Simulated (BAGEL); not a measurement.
**C3HBrF+ (SMILES F[c+]1cc1Br) at HF/3-21G (density fitting with qzvpp-jkfit)**

What is the energy change on altering one bond length of C3HBrF+ at HF/3-21G (density fitting with qzvpp-jkfit)? 

Program for the calculation: BAGEL 1.2.2.

6 further runs of the same task are left out: 6 that didn't finish.

## Step 1: The molecule

C3HBrF+ has 6 atoms, charge +1, and is taken as a singlet. As SMILES, `F[c+]1cc1Br`. The shape is that of a GFN2-xTB optimisation.

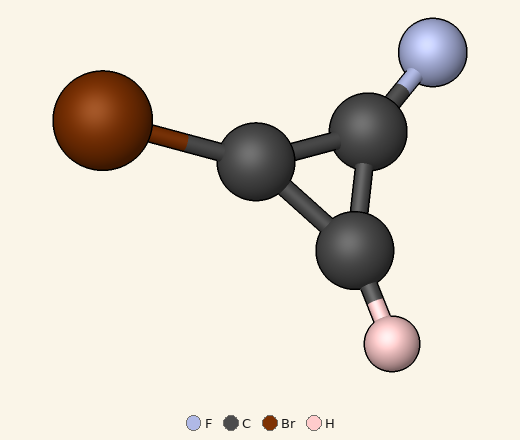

The structure, seen from a chosen angle (fluorine light blue, carbon dark grey, bromine brown, hydrogen pink).

## Step 2: The energy at HF/3-21G (density fitting with qzvpp-jkfit)

Contents of job.json:

```json
{ "bagel": [

{
  "title": "molecule",
  "basis": "3-21g",
  "df_basis": "qzvpp-jkfit",
  "angstrom": true,
  "geometry": [
    { "atom": "F", "xyz": [       0.095680,      -2.063950,      -0.303150 ] },
    { "atom": "C", "xyz": [       0.076140,      -0.828840,      -0.064070 ] },
    { "atom": "C", "xyz": [       0.440350,       0.233500,       0.720350 ] },
    { "atom": "C", "xyz": [      -0.345650,       0.461600,      -0.426300 ] },
    { "atom": "Br", "xyz": [      -1.217880,       1.575780,      -1.510740 ] },
    { "atom": "H", "xyz": [       0.951360,       0.621900,       1.583910 ] }
  ]
},

{
  "title": "hf",
  "charge": 1
},

{
  "title": "print",
  "file": "orbitals.molden",
  "orbitals": true
}

]}
```

Run with:

```
BAGEL_NUM_THREADS=1 BAGEL job.json > job.out
```

Output:

```text
* using 1 threads per process

  ===============================================================
  ===============================================================

  *** Geometry ***

  { "atom" : "F", "xyz" : [      0.180809,     -3.900300,     -0.572870 ] },
  { "atom" : "C", "xyz" : [      0.143884,     -1.566281,     -0.121075 ] },
  { "atom" : "C", "xyz" : [      0.832141,      0.441251,      1.361264 ] },
  { "atom" : "C", "xyz" : [     -0.653184,      0.872298,     -0.805590 ] },
  { "atom" : "Br", "xyz" : [     -2.301460,      2.977793,     -2.854885 ] },
  { "atom" : "H", "xyz" : [      1.797810,      1.175221,      2.993156 ] },

  Number of auxiliary basis functions:      586

  Since a DF basis is specified, we compute 2- and 3-index integrals:
    o Being stored without compression. Storage requirement is 0.017 GB

  Number of basis functions:       60
  Number of electrons      :       63

    * METHOD: MOLECULE                             0.30

  *** RHF ***

  === Nuclear Repulsion ===
   273.2791513641

      * DIIS with orbital gradients will be used.

  === RHF iteration (3-21g) ===
      0      -2771.95647827          0.01816709           0.10
      1      -2772.05100812          0.01128488           0.10
      2      -2772.08587607          0.00199970           0.10
      3      -2772.08813126          0.00053656           0.10
      4      -2772.08831190          0.00018880           0.09
      5      -2772.08834387          0.00006016           0.10
      6      -2772.08834684          0.00002453           0.10
      7      -2772.08834731          0.00000535           0.10
      8      -2772.08834734          0.00000199           0.10
      9      -2772.08834735          0.00000099           0.09
     10      -2772.08834735          0.00000036           0.10
     11      -2772.08834735          0.00000013           0.09
     12      -2772.08834735          0.00000005           0.09
     13      -2772.08834735          0.00000002           0.09
     14      -2772.08834735          0.00000001           0.09
    * SCF iteration converged.

    * Permanent dipole moment:
           (   -1.017316,     0.312526,    -1.481148) a.u.

    * METHOD: HF                                   1.66

    * METHOD: PRINT                                0.01

  ===============================================================
```

Wall time 2.1 s (1 thread of Arm Neoverse V2, shared host); peak memory 0.11 GiB.

## Step 3: The distorted shape

Contents of calc.json:

```json
{ "bagel": [

{
  "title": "molecule",
  "basis": "3-21g",
  "df_basis": "qzvpp-jkfit",
  "angstrom": true,
  "geometry": [
    { "atom": "F", "xyz": [      -0.057639,      -2.180482,      -0.562244 ] },
    { "atom": "C", "xyz": [      -0.077179,      -0.945372,      -0.323164 ] },
    { "atom": "C", "xyz": [       0.287031,       0.116968,       0.461256 ] },
    { "atom": "C", "xyz": [      -0.498969,       0.345068,      -0.685394 ] },
    { "atom": "Br", "xyz": [      -1.371199,       1.459248,      -1.769834 ] },
    { "atom": "H", "xyz": [       0.951360,       0.621900,       1.583910 ] }
  ]
},

{ "title": "hf", "charge": 1 },

{ "title": "print", "file": "orbitals.molden", "orbitals": true }

]}
```

Run with:

```
BAGEL_NUM_THREADS=1 BAGEL calc.json > calc.out
```

Output:

```text
* using 1 threads per process

  ===============================================================
  ===============================================================

  *** Geometry ***

  { "atom" : "F", "xyz" : [     -0.108922,     -4.120514,     -1.062487 ] },
  { "atom" : "C", "xyz" : [     -0.145847,     -1.786494,     -0.610691 ] },
  { "atom" : "C", "xyz" : [      0.542410,      0.221037,      0.871648 ] },
  { "atom" : "C", "xyz" : [     -0.942915,      0.652084,     -1.295207 ] },
  { "atom" : "Br", "xyz" : [     -2.591191,      2.757579,     -3.344502 ] },
  { "atom" : "H", "xyz" : [      1.797810,      1.175221,      2.993156 ] },

  Number of auxiliary basis functions:      586

  Since a DF basis is specified, we compute 2- and 3-index integrals:
    o Being stored without compression. Storage requirement is 0.017 GB

  Number of basis functions:       60
  Number of electrons      :       63

    * METHOD: MOLECULE                             0.28

  *** RHF ***

  === Nuclear Repulsion ===
   271.8795689894

      * DIIS with orbital gradients will be used.

  === RHF iteration (3-21g) ===
      0      -2771.90872593          0.01815878           0.09
      1      -2772.00259430          0.01149454           0.09
      2      -2772.03943969          0.00208279           0.09
      3      -2772.04194563          0.00056822           0.09
      4      -2772.04213837          0.00018626           0.09
      5      -2772.04216768          0.00005909           0.09
      6      -2772.04217037          0.00002495           0.09
      7      -2772.04217081          0.00000466           0.09
      8      -2772.04217084          0.00000162           0.09
      9      -2772.04217084          0.00000066           0.09
     10      -2772.04217084          0.00000028           0.09
     11      -2772.04217084          0.00000011           0.09
     12      -2772.04217084          0.00000004           0.09
     13      -2772.04217084          0.00000002           0.09
     14      -2772.04217084          0.00000001           0.09
    * SCF iteration converged.

    * Permanent dipole moment:
           (   -1.136136,     0.243252,    -1.677381) a.u.

    * METHOD: HF                                   1.52

    * METHOD: PRINT                                0.01

  ===============================================================
```

Run time: 2 s. Hardware: 1 thread of Arm Neoverse V2, shared host; peak memory 0.11 GiB.

## Step 4: Outcome

Level: HF/3-21G (density fitting with qzvpp-jkfit).

| quantity | value |
| --- | --- |
| first shape: total energy | -2772.08835 Eh |
| first shape: HOMO energy | -17.26 eV |
| first shape: LUMO energy | -3.81 eV |
| first shape: HOMO–LUMO gap | 13.45 eV |
| distorted shape: total energy | -2772.04217 Eh |
| distorted shape: HOMO energy | -17.15 eV |
| distorted shape: LUMO energy | -3.61 eV |
| distorted shape: HOMO–LUMO gap | 13.54 eV |
| energy change with the C3–H6 bond stretched from 1.076 to 1.399 Å | 1.257 eV |

In words: With the C3–H6 bond stretched from 1.076 to 1.399 Å the energy rises by 1.26 eV (29 kcal/mol). The first shape isn't relaxed at this level, so the change isn't measured from a minimum.
